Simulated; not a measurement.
# Photoemission of amorphous In2O3

Wanted: XPS lines and valence band of amorphous In2O3, from a random start taken through short hot and cool dynamics. Spin–orbit coupling is left out of the bands throughout.

Calculated with an electronic-structure code; DFT, PBE, plane-wave PAW, scalar-relativistic; PAW set soft_1.

## Step 1: Starting point

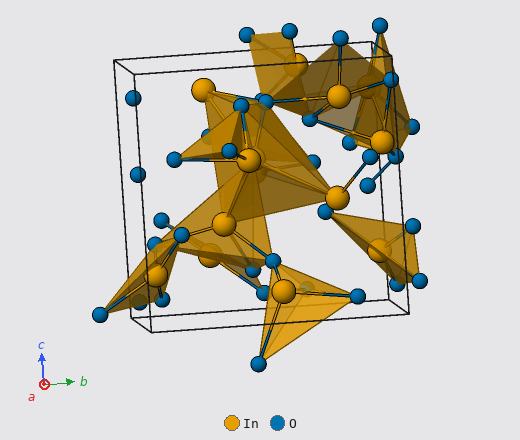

Start, viewed slightly off an axis; indium orange, oxygen blue. Bonds to atoms that aren't drawn are left out. Some periodic images of atoms are drawn too.

The cell holds 35 atoms: 14 In and 21 O. Cell: a = 7.959 Å, b = 7.959 Å, c = 7.959 Å, α = 90.0°, β = 90.0°, γ = 90.0°. How the cell was made: glass; density 6.4 g/cm³; hottest run set to 3000 K; random start, relaxed, three short dynamics runs, relaxed.

## Step 2: Relaxing the atoms

Random starting positions are first pushed apart, with loose settings.

File input.yaml:

```yaml
crystal:
  lattice:
    - [7.9594452596, 0.0, 0.0]
    - [0.0, 7.9594452596, 0.0]
    - [0.0, 0.0, 7.9594452596]
  atoms:
    - { symbol: In, position: [0.5381643515, 0.3432708698, 0.3690672398] }
    - { symbol: In, position: [0.3744967656, 0.9874449902, 0.6327562726] }
    - { symbol: In, position: [0.0088958055, 0.9787675622, 0.8270030258] }
    - { symbol: In, position: [0.7852109593, 0.048083487, 0.2074392662] }
    - { symbol: In, position: [0.8498656311, 0.4324948117, 0.6274679337] }
    - { symbol: In, position: [0.7594665768, 0.5398572043, 0.1068800786] }
    - { symbol: In, position: [0.3618555214, 0.3120410174, 0.8812891944] }
    - { symbol: In, position: [0.2629831049, 0.9573361407, 0.2082181025] }
    - { symbol: In, position: [0.2598388138, 0.68274992, 0.9461333348] }
    - { symbol: In, position: [0.2264823473, 0.4978001058, 0.5435925337] }
    - { symbol: In, position: [0.667855319, 0.7780605173, 0.447246471] }
    - { symbol: In, position: [0.1273382897, 0.3125161113, 0.2274650221] }
    - { symbol: In, position: [0.6492207315, 0.8114989425, 0.8372447356] }
    - { symbol: In, position: [0.5548278053, 0.4722127693, 0.614006846] }
    - { symbol: O, position: [0.1508889637, 0.5093565819, 0.0693182848] }
    - { symbol: O, position: [0.1527144126, 0.0521328017, 0.5603921705] }
    - { symbol: O, position: [0.0812485978, 0.0308718274, 0.0637259973] }
    - { symbol: O, position: [0.3786666361, 0.7138671817, 0.7423931116] }
    - { symbol: O, position: [0.3537033202, 0.4571780891, 0.1750385648] }
    - { symbol: O, position: [0.0544127288, 0.9440240111, 0.4486954637] }
    - { symbol: O, position: [0.9405195441, 0.1470135869, 0.3638727524] }
    - { symbol: O, position: [0.5420410624, 0.5228064846, 0.2134090109] }
    - { symbol: O, position: [0.1145830869, 0.5548350483, 0.8097214425] }
    - { symbol: O, position: [0.9028261569, 0.8977987019, 0.6106994511] }
    - { symbol: O, position: [0.2180266103, 0.7623464649, 0.3699950442] }
    - { symbol: O, position: [0.8299388141, 0.1465796653, 0.6495685956] }
    - { symbol: O, position: [0.7298075324, 0.8269009647, 0.0657636591] }
    - { symbol: O, position: [0.0735931537, 0.3431859132, 0.6829158068] }
    - { symbol: O, position: [0.5196508744, 0.0735277165, 0.3081863593] }
    - { symbol: O, position: [0.1123634136, 0.7332504242, 0.5570645271] }
    - { symbol: O, position: [0.5164545613, 0.0268582399, 0.878907729] }
    - { symbol: O, position: [0.49540746, 0.0875258227, 0.0937927358] }
    - { symbol: O, position: [0.7470813532, 0.4246947116, 0.8331130347] }
    - { symbol: O, position: [0.4684731593, 0.6516867862, 0.0915960818] }
    - { symbol: O, position: [0.5527784117, 0.5354137523, 0.8292609745] }
kpoints:
  mp_grid: { grid: [1, 1, 1] }
scf:
  occupations: { method: fermi_dirac, width: 0.1 }
  n_extra_bands: 23
hamiltonian:
  xc: pbe
  pseudopotentials: { kind: paw, paw: { folder: soft_1 } }
output:
  forces: true
basis:
  ecutwfc: 320
relax:
  f_tol: 0.2
  max_steps: 25
```

Launch:

```sh
dft run input.yaml --threads 8 --pin off --max-ram 23552MiB --backend cpu --events-out ev --progress --plain --runs-dir out
```

Numbers of over 12 decimals in the logs are rounded to 6 here.

The log of the run:

```text
Warning: basis.ecutwfc = 320 eV is below the records' recommended 420 eV, and the density's cutoff is lower with it unless basis.ecutrho_ratio is high enough to keep the records' density cutoff: compare with a run at a higher cutoff
scf.n_extra_bands = 23 over 154 filled bands (N_el = 308.0): the run solves 177 bands
Engine: dft, x86_64-unknown-linux-gnu
Pseudopotentials: kind: paw
Pseudopotential: In, paw, valence charge 13, recommended cutoff 420 eV (normal), soft_1/In.paw
Pseudopotential: O, paw, valence charge 6, recommended cutoff 420 eV (normal), soft_1/O.paw
Functional definition: PBE
  parameter kappa = 0.804
  parameter beta = 0.066725
  exchange = pbe_x(kappa = kappa, mu = beta*pi^2/3)
  correlation = pbe_c(beta = beta)
Crystal: 35 atoms, lattice volume = 504.253 Å³
Basis set: ecut = 320 eV, 6619 PW (Γ), exchange–correlation on 96×96×96 points (8 copies of the dense FFT grid, shifted against one another)
Bands: 177, of which v1, the nominal top of the filled ones, is band 154 counted from 1 (153 counted from 0)
Symmetry: 1 space group operations
Space group: P1 (ITA 1), of the structure as read, at distance tolerance 8.0e-5 Å
k-points: 1
Non-local potential: In, projectors of the file, l = 0: 2, l = 1: 2, l = 2: 2, l = 3: 1
Non-local potential: O, projectors of the file, l = 0: 2, l = 1: 2, l = 2: 1
PAW form: soft (Blöchl's): semilocal exchange-correlation on the pseudo side does not see the compensation charge
PAW one-centre angular grid: In, 590 points (default); XC on 64 Gauss nodes
PAW one-centre angular grid: O, 110 points (default); XC on 64 Gauss nodes
Initial density: superposition of atomic densities (chi_scale 0.1, normalization cell, long waves kept (reshape's long-wave potential 0.90 eV rms))
Initial wavefunctions: pseudopotential atomic-orbital guess
Functional: x = pbe(κ = 0.804, μ = 0.219515), c = pbe(β = 0.066725)
SCF iter   1: F=—  HF=-90270.469453 eV  |F-HF|=—  |Δ(HF+E_count)|=         —  Δρ=1.81e-1  dr2=4.37e2  ethr=3.10e-3  ⟨swp⟩=6.0  Hψ=771  notcnv=0
preconditioner: auto → LDOS  [insulator: Δε(μ)=0.252 eV  Ē_g=14.200 eV  σ=0.100 eV  W_gap=0.56  n_scr=146 (ndim 8)  ℏωp=29.0 eV  f_vac=0.024  D(μ)=9.62/eV (n_scr^D=56)  ε∞_Penn≈5.2  β→1.0]
SCF iter   2: F=—  HF=-90265.477949 eV  |F-HF|=—  |Δ(HF+E_count)|=    4.99e0  Δρ=2.09e-1  dr2=2.98e2  ethr=3.10e-3  ⟨swp⟩=9.0  Hψ=1031  notcnv=0  defer=1
SCF iter   3: F=—  HF=-90223.378429 eV  |F-HF|=—  |Δ(HF+E_count)|=    4.21e1  Δρ=7.80e-2  dr2=4.37e1  ethr=3.10e-3  ⟨swp⟩=4.0  Hψ=451  notcnv=0  defer=1
SCF iter   4: F=—  HF=-90219.458827 eV  |F-HF|=—  |Δ(HF+E_count)|=    3.92e0  Δρ=4.34e-2  dr2=1.16e1  ethr=3.10e-3  ⟨swp⟩=3.0  Hψ=390  notcnv=0  defer=2
SCF iter   5: F=—  HF=-90218.598444 eV  |F-HF|=—  |Δ(HF+E_count)|=   8.60e-1  Δρ=1.07e-2  dr2=6.32e-1  ethr=3.10e-3  ⟨swp⟩=2.0  Hψ=256  notcnv=0  defer=2
[...]
relax step   5: F+E_penalty+E_count = -90244.73460642 eV  Δ(F+E_penalty+E_count) = -5.384e0 eV  max|allowed force component| = 3.234e0 eV/Å  Δτ_max = 0.1962 Å  (9 SCF iters, dr2 threshold 1.00e-4 eV, accepted)
relax step  10: F+E_penalty+E_count = -90259.12412308 eV  Δ(F+E_penalty+E_count) = -1.809e0 eV  max|allowed force component| = 1.007e0 eV/Å  Δτ_max = 0.1951 Å  (11 SCF iters, dr2 threshold 1.00e-4 eV, accepted)
relax step  15: F+E_penalty+E_count = -90264.46795462 eV  Δ(F+E_penalty+E_count) = -8.657e-1 eV  max|allowed force component| = 8.153e-1 eV/Å  Δτ_max = 0.1903 Å  (8 SCF iters, dr2 threshold 1.00e-4 eV, accepted)
relax step  20: F+E_penalty+E_count = -90267.94268000 eV  Δ(F+E_penalty+E_count) = -4.027e-1 eV  max|allowed force component| = 6.976e-1 eV/Å  Δτ_max = 0.1961 Å  (7 SCF iters, dr2 threshold 1.00e-4 eV, accepted)
relax step  25: F+E_penalty+E_count = -90269.67847281 eV  Δ(F+E_penalty+E_count) = -2.602e-1 eV  max|allowed force component| = 6.963e-1 eV/Å  Δτ_max = 0.2000 Å  (12 SCF iters, accepted)
Step failed. What follows is not a result of the run: it is the report of the last solve that finished, which converged after 12 SCF iterations.
Free energy (F): -90269.678473 eV
Harris-Foulkes:  -90269.678473 eV  (|F-HF|=8.98e-9)
Internal energy: -90269.677477 eV  (E = F + TS)
E sigma→0 (E₀):  -90269.677975 eV
Entropy (-TS):   -0.000996 eV (-0.028 meV/atom)
Fermi energy:    9.276230 eV
--- Per-component energies (eV) ---
  E_band       = -430.614216
  E_kinetic    = 6639.634449
  E_local      = -23199.715602  (includes V_loc(G=0)·N_el)
  E_nonlocal   = 5672.336594
  E_hartree    = 9218.423084
  E_xc         = -3494.796683
  E_vxc        = -3160.263091  (∫ρ·V_xc dr)
  E_paw        = -62368.356438  (= ΣΔE_a)
  E_vpaw       = -4819.514434  (= ΣTr[D̂ρ^β])
  E_aug_tail   = 0.061363  (compensation charges beyond the density's cutoff)
  E_ewald      = -22737.264245
  E_smearing   = -0.000996  (= −TS)
  E_closure    = 0.000000  (closes the sum)
  Σ components = -90269.678473   (vs F -90269.678473, Δ=0.00e0)
--- Forces (eV/Å), atoms counted from 1 ---
  atom   1  In    -0.17767207    -0.06230940     0.07904081
  atom   2  In    -0.01816271     0.05264448     0.05700068
  atom   3  In     0.17542352     0.07565795     0.10456076
  atom   4  In     0.00481776    -0.01918480    -0.06123072
  atom   5  In    -0.23373123     0.15247551    -0.11059464
  atom   6  In     0.08607390    -0.03281839     0.13250980
  atom   7  In     0.04471300     0.00341461     0.05252652
  atom   8  In     0.11190449     0.03290885    -0.08813870
[...]
atom  32  O      0.01180467     0.07150216     0.14941160
  atom  33  O     -0.01826431    -0.01642010    -0.69627464
  atom  34  O     -0.07547978     0.08895905    -0.01822303
  atom  35  O      0.17584216    -0.00667170     0.34969408
  max |Σ_I F_I| component: 1.17e-4 eV/Å
End of that report.
Error: geometry relaxation did not converge after 25 steps: max|allowed force component| = 6.96e-1 eV/Å (threshold 2.0e-1). Raise `relax.max_steps` over both its present limit and 25, loosen `relax.f_tol`, or start from a geometry closer to equilibrium. Where this run's directory can be resumed (`checkpoint.write`), a resume goes on for up to `relax.max_steps` more
```

The job ended after 27 s (8 threads of Intel Xeon at 2.60GHz (Ice Lake), shared host; peak memory 0.57 GiB).

No converged result was reached; the numbers in the log don't describe the system.

The program's message: “Error: geometry relaxation did not converge after 25 steps: max|allowed force component| = 6.96e-1 eV/Å (threshold 2.0e-1). Raise `relax.max_steps` over both its present limit and 25, loosen `relax.f_ …”

(Continued in part 2 of 7.)

[Logs are printed without paths, hosts, clocks, repeated set-up lines and the standing remarks that a program may print on its own settings, such as how far it seeks lower states.]

[Hosts, paths, dates, database ids (printed as entryN), source tags and the programs' standing remarks are cut or masked in the printed files.]

[Maps of the electrostatic potential energy from the program leave out the sawtooth potential of an applied field or a dipole correction, so their vacuum need not be flat; work functions include it.]
